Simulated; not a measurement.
## Wannier-function calculation of CdS

CdS (P6₃mc, 4 atoms in the cell), computed with maximally localised Wannier functions of PBE bands, plane waves, PAW, no spin polarisation.

The structure was built on a prototype by a generator. The geometry comes from this level: r2SCAN. It belongs to a series of runs on one base structure; here: anion p.

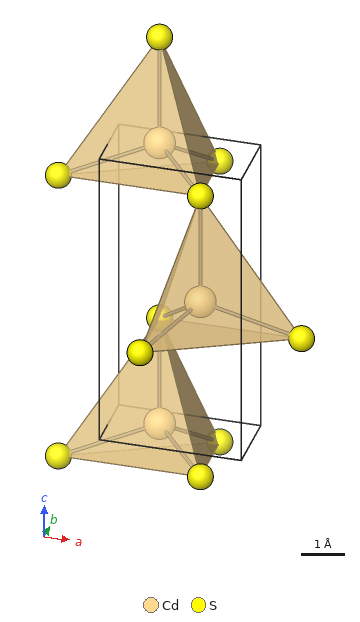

The structure (polyhedral view of the cell of the calculation, seen at an oblique angle; polyhedra are completed across the faces of the cell).

**Input file**
```yaml
crystal:
  lattice:
    - [4.1646012771, 0.0, 0.0]
    - [-2.0823006386, 3.6066505026, 0.0]
    - [0.0, 0.0, 6.7660104931]
  atoms:
    - { symbol: Cd, position: [0.3333333333, 0.6666666667, -0.0009631163] }
    - { symbol: Cd, position: [0.6666666667, 0.3333333333, 0.4990368837] }
    - { symbol: S, position: [0.3333333333, 0.6666666667, 0.3759631163] }
    - { symbol: S, position: [0.6666666667, 0.3333333333, 0.8759631163] }
kpoints:
  mp_grid: { grid: [6, 6, 4] }
  band_path:
    path:
      - [[0.0, 0.0, 0.0], [0.5, -3.791418995801e-17, 5.04717271231e-19], [0.3333333333333, 0.3333333333333, 3.364781808207e-19], [0.0, 0.0, 0.0], [1.808982159659e-36, -2.55231607897e-36, 0.5], [0.5, -3.796196026471e-17, 0.5], [0.3333333333333, 0.3333333333333, 0.5], [1.808982159659e-36, -2.55231607897e-36, 0.5]]
      - [[0.5, -3.796196026471e-17, 0.5], [0.5, -3.791418995801e-17, 5.04717271231e-19]]
      - [[0.3333333333333, 0.3333333333333, 0.5], [0.3333333333333, 0.3333333333333, 3.364781808207e-19]]
    npoints: 10
hamiltonian:
  xc: pbe
scf:
  occupations: { method: fixed }
  n_extra_bands: 6
output:
  forces: false
  stress: false
  eigenvalues: true
  wannier:
    kmesh: [6, 6, 4]
    projections: [{ species: S, l: p, shell: 3 }]
    minimise: true
    write_hr: true
    conv_tol: 1.0e-08
    max_iter: 3000
```

**File wannier.win**
```
! dft wannier90 interface
! projections by site (counted from 0) and shell: 2 3P, 3 3P
! states of the run's bands (counted from 1): 21-26
! their least projectability: 0.7708
num_bands = 6
num_wann  = 6
num_iter  = 2000
conv_tol = 1e-8
conv_window = 5
guiding_centres = true
write_hr = true

begin unit_cell_cart
Ang
        4.164601277099009    2.886773392537532e-11                      0.0
      -2.0823006385745044        3.606650502586424                      0.0
                      0.0                      0.0             6.7660104931
end unit_cell_cart

begin atoms_frac
Cd        0.3333333333333333       0.6666666666666666            -0.0009631163
Cd        0.6666666666666666       0.3333333333333333             0.4990368837
S         0.3333333333333333       0.6666666666666666             0.3759631163
S         0.6666666666666666       0.3333333333333333             0.8759631163
end atoms_frac

mp_grid = 6 6 4
```

Run on 4 threads of Arm Neoverse V2, 24 GiB of memory available, shared host.

Launched with:
```bash
dft run input.yaml --threads 4 --pin off --max-ram 3686MiB --backend cpu --events-out ev --progress --plain --runs-dir out
```

**What the program printed**
```
scf.n_extra_bands = 6 over 26 filled bands (N_el = 52.0): the run solves 32 bands
Engine: dft, aarch64-unknown-linux-gnu
Pseudopotentials: kind: paw
Pseudopotential: Cd, paw, valence charge 20, recommended cutoff 420 eV (normal), Cd.paw
Pseudopotential: S, paw, valence charge 6, recommended cutoff 420 eV (normal), S.paw
Functional definition: PBE
  parameter kappa = 0.804
  parameter beta = 0.06672455060314922
  exchange = pbe_x(kappa = kappa, mu = beta*pi^2/3)
  correlation = pbe_c(beta = beta)
Crystal: 4 atoms, lattice volume = 101.627 Å³
Basis set: ecut = 420 eV, 1985 PW (Γ)
Bands: 32, of which v1, the nominal top of the filled ones, is band 26 counted from 1 (25 counted from 0)
Symmetry: 12 space group operations
Space group: P63mc (ITA 186), of the structure as read, at distance tolerance 4.7e-5 Å
k-points: 21 of 144 (time reversal used)
Non-local potential: Cd, projectors of the file, l = 0: 3, l = 1: 2, l = 2: 2, l = 3: 1
Non-local potential: S, projectors of the file, l = 0: 2, l = 1: 2, l = 2: 2
PAW form: soft (Blöchl's): semilocal exchange-correlation on the pseudo side does not see the compensation charge
PAW one-centre angular grid: Cd, 590 points (default); XC on 64 Gauss nodes
PAW one-centre angular grid: S, 110 points (default); XC on 64 Gauss nodes
Initial density: superposition of atomic densities (neutral atoms: chi_scale 0, normalization atom), corrected by the library's trained network
Initial wavefunctions: pseudopotential atomic-orbital guess
Functional: x = pbe(κ = 0.804, μ = 0.2195149727645171), c = pbe(β = 0.06672455060314922)
SCF iter   1: F=—  HF=-18315.648008 eV  |F-HF|=—  |Δ(HF+E_count)|=         —  Δρ=5.82e-4  dr2=4.35e-4  ethr=1.77e-3  ⟨swp⟩=4.9  Hψ=2275  notcnv=0  defer=82
preconditioner: auto → Resta (q_TF=auto, 2.440 Å⁻¹)  ε∞=4.6  [insulator: Δε(μ)=1.165 eV  Ē_g=11.581 eV  n_scr=22 (ndim 8)  ℏωp=22.1 eV  f_vac=0.133  ε∞_Penn≈4.6]
SCF iter   2: F=—  HF=-18315.649533 eV  |F-HF|=—  |Δ(HF+E_count)|=   1.52e-3  Δρ=2.99e-4  dr2=1.09e-4  ethr=8.37e-7  ⟨swp⟩=2.9  Hψ=1477  notcnv=0  defer=83
SCF iter   3: F=—  HF=-18315.649602 eV  |F-HF|=—  |Δ(HF+E_count)|=   6.94e-5  Δρ=1.03e-4  dr2=8.30e-6  ethr=2.10e-7  ⟨swp⟩=2.0  Hψ=1014  notcnv=0  defer=82
SCF iter   4: F=—  HF=-18315.649634 eV  |F-HF|=—  |Δ(HF+E_count)|=   3.14e-5  Δρ=4.39e-5  dr2=1.80e-6  ethr=1.60e-8  ⟨swp⟩=2.3  Hψ=1014  notcnv=0  defer=39
SCF iter   5: F=—  HF=-18315.649637 eV  |F-HF|=—  |Δ(HF+E_count)|=   3.65e-6  Δρ=9.28e-6  dr2=1.20e-7  ethr=3.46e-9  ⟨swp⟩=2.0  Hψ=1014  notcnv=0  defer=46
SCF iter   6: F=-18315.649638 eV  HF=-18315.649638 eV  |F-HF|=1.30e-8  |Δ(HF+E_count)|=   1.75e-7  Δρ=3.27e-6  dr2=1.60e-8  ethr=1.92e-10  ⟨swp⟩=8.0  Hψ=2487  notcnv=0
SCF 1 converged in 6 iterations: F = -18315.649638 eV  dr2 = 1.60e-8
  greatest PAW one-centre occupation: 1.000 electrons in one spin orbital (limit 2), on the Cd atom at site 0 (counted from 0), in its partial waves of l = 0
NSCF: frozen V_eff on 93 k-points
NSCF: frozen V_eff on 24 k-points
the Wannier pass solved 24 of the 144 points of its mesh, and has the states at the others by symmetry: states obtained by the crystal's operations at points that were solved too leave a residual of 4.68e-13 eV (read by the count's bands and the next), within 6.67e-6 eV
SCF converged after 6 iterations
Free energy (F): -18315.649638 eV
Harris-Foulkes:  -18315.649638 eV  (|F-HF|=1.30e-8)
Internal energy: -18315.649638 eV  (E = F + TS)
E sigma→0 (E₀):  -18315.649638 eV
Fermi energy:    6.574623 eV
--- Per-component energies (eV) ---
  E_band       = -1027.305371
  E_kinetic    = 1222.923075
  E_local      = -8105.410169  (includes V_loc(G=0)·N_el)
  E_nonlocal   = 124.383105
  E_hartree    = 3719.674026
  E_xc         = -547.399240
  E_vxc        = -617.690326  (∫ρ·V_xc dr)
  E_paw        = -9367.719337  (= ΣΔE_a)
  E_vpaw       = -1090.866201  (= ΣTr[D̂ρ^β])
  E_aug_tail   = 0.000031  (compensation charges beyond the density's cutoff)
  E_ewald      = -5362.101130
  E_smearing   = -0.000000  (= −TS)
  E_closure    = 0.000000  (closes the sum)
  Σ components = -18315.649638   (vs F -18315.649638, Δ=0.00e0)
--- Band table (eV; the first three rows and the last of 21) ---
  k-point 0: bands = ["-94.6742", "-94.6742", "-55.7470", "-55.7467", "-55.7467", "-55.7465", "-55.7465", "-55.7464", "-5.6487", "-5.2361", "-1.0421", "-1.0372", "-1.0372", "-0.9575", "-0.9575", "-0.6449", "-0.6449", "-0.5586", "-0.5586", "-0.2305", "2.3434", "5.8474", "5.8474", "6.5369", "6.5746", "6.5746", "7.7466", "9.3350", "13.0377", "13.0377", "13.3509", "14.1142"]
  k-point 1: bands = ["-94.6742", "-94.6742", "-55.7469", "-55.7466", "-55.7466", "-55.7466", "-55.7466", "-55.7465", "-5.5868", "-5.2941", "-1.0286", "-1.0286", "-0.9965", "-0.9724", "-0.9724", "-0.6296", "-0.6296", "-0.5685", "-0.5685", "-0.4795", "2.9259", "5.5575", "5.9480", "5.9480", "6.4617", "6.4617", "8.6264", "9.4081", "12.8651", "13.1060", "13.1060", "13.6010"]
  k-point 2: bands = ["-94.6742", "-94.6742", "-55.7467", "-55.7467", "-55.7466", "-55.7466", "-55.7466", "-55.7466", "-5.4386", "-5.4386", "-1.0036", "-1.0036", "-1.0036", "-1.0036", "-0.8206", "-0.8206", "-0.5963", "-0.5963", "-0.5963", "-0.5963", "4.1683", "4.1683", "6.1987", "6.1987", "6.1987", "6.1987", "9.3843", "9.3843", "12.7208", "12.7208", "13.3791", "13.3791"]
  k-point 20: bands = ["-94.6742", "-94.6742", "-55.7470", "-55.7470", "-55.7469", "-55.7469", "-55.7466", "-55.7466", "-5.1411", "-5.1411", "-0.8624", "-0.8624", "-0.8465", "-0.8465", "-0.6376", "-0.6376", "-0.6292", "-0.6292", "-0.0865", "-0.0865", "2.6625", "2.6625", "4.2367", "4.2367", "5.5059", "5.5059", "10.9400", "10.9400", "12.6854", "12.6854", "12.9988", "12.9988"]
Wannier search: line search 1 of at most 3000: gauge-dependent spread (as the search counts it) 0.3743891 Å², largest recent change 3.6e-2 Å² and fall left 7.6e-5 Å² against conv_tol 1.0e-8 Å², 0 stops escaped
```

**File wannier.spreads.toml**
```
omega_i_ang2 = 16.01853946301533
omega_d_ang2 = 0.005731387316658735
omega_od_ang2 = 0.36516280941765444
omega_total_ang2 = 16.389433659749642
least_projectability = 0.7708220878806021
b_vectors_match_mmn = true
n_iter = 24
converged = true
rejected_fitted_steps = 0

[[wannier]]
r = [1.9630613446949432, 1.3611703614304302, 6.0504984189593]
spread = 2.7156049842423187

[[wannier]]
r = [2.160338847574888, 1.0194758678598927, 6.050498425198861]
spread = 2.715604998490342

[[wannier]]
r = [0.11923918354241338, 2.245480210332452, 2.6674932429526397]
spread = 2.7156050001002985

[[wannier]]
r = [-0.0780384313378846, 2.5871743290486404, 2.667493261619104]
spread = 2.71560502278548

[[wannier]]
r = [-0.03655960937010156, 2.3833260206570497, 2.305310502606579]
spread = 2.7635068101779616

[[wannier]]
r = [2.1188605750184193, 1.2233247078945921, 5.688315912065146]
spread = 2.763506843953536

[[curvature_check]]
after_line_search = 9
omega_tilde_before_ang2 = 0.3724560689440394
krylov_steps = 29
lowest_ritz_value_ang2 = -0.020980323377930456
residual_ang2 = 1.2296045983932817e-18
settled = true
first_negative_step = 4
curvature_along_ang2 = -0.02090781894843967
angle_rad = 0.23502973217692294
omega_tilde_after_ang2 = 0.371459137747016
outcome = "escaped"

[[curvature_check]]
after_line_search = 24
omega_tilde_before_ang2 = 0.3708941967343132
krylov_steps = 20
lowest_ritz_value_ang2 = 0.02447572762327857
residual_ang2 = 2.2638659003171838e-10
settled = true
outcome = "no-negative-curvature"
```

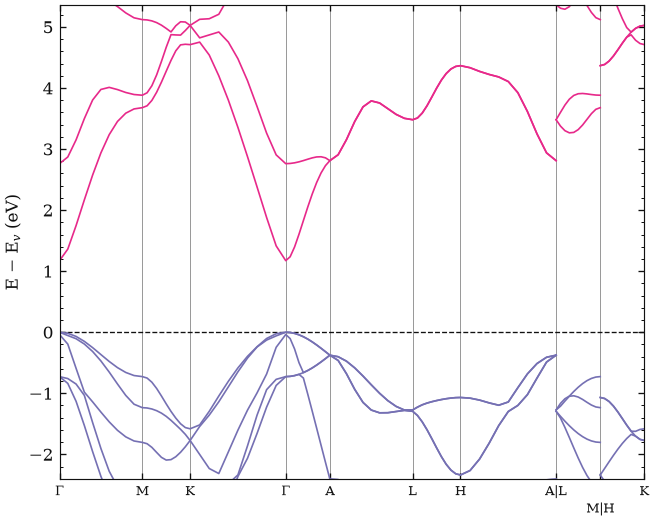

Band structure along Γ–M–K–Γ–A–L–H–A|L–M|H–K, with energies from the valence-band top. There is a gap of 1.17 eV on this path, direct, at Γ.

**Key numbers**

| quantity | value |
| --- | --- |
| outcome | converged |
| space group (tolerance 0.01 Å) | P6₃mc (186) |
| electrons treated | 52 |
| free energy | −18315.6496 eV |
| total spread of the Wannier functions | 16.389 Å² |
| Fermi energy | 6.575 eV |
| gap on the k-point mesh | 1.17 eV |
| wall time | 5.2 s (CPU time 20 s) |
| peak memory | 0.43 GiB |
